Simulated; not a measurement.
# How the lattice of HfSi takes up heat

HfSi (space group Fm3̄m, No. 225), with a = 5.356 Å. The phonons behind the curve were computed with PBE from force constants that density-functional perturbation theory gave on 4 × 4 × 4 wavevectors (a plane-wave cutoff of 420 eV and 12 × 12 × 12 k-points), at the computed lattice constants.

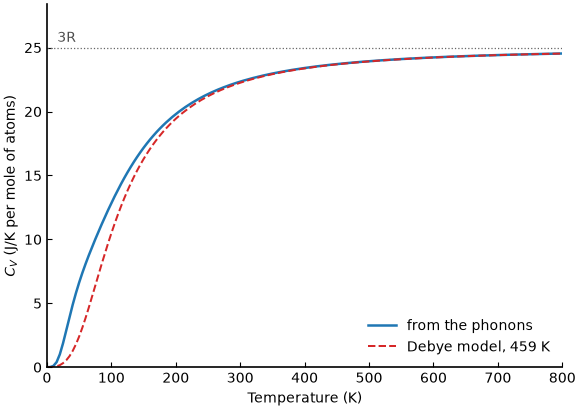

At 300 K the heat capacity is 22.3 J/K per mole of atoms, 90 % of the classical 3R = 24.9. Half of 3R is reached at 97 K and 90 % at 307 K. The highest phonon frequency is 354 cm⁻¹, which corresponds to 509 K: far below that temperature the stiffest modes are hardly excited. The dashed line is a Debye model with 459 K, taken from the second moment of the spectrum. It departs most near 55 K, where it is 4.3 J/K lower than the sum over the computed modes. The calculation is harmonic and at constant volume, so a measured heat capacity at constant pressure lies somewhat higher at high temperature.

The structure was drawn up for calculations; no measured crystal of this kind stands behind it.

Cost of the run (DFPT phonons, PBE, HfSi, 2 atoms, k-mesh 12×12×12, cutoff 420 eV, q-mesh 4×4×4): 6.1 min of wall time on 4 threads of Arm Neoverse V1, shared host.
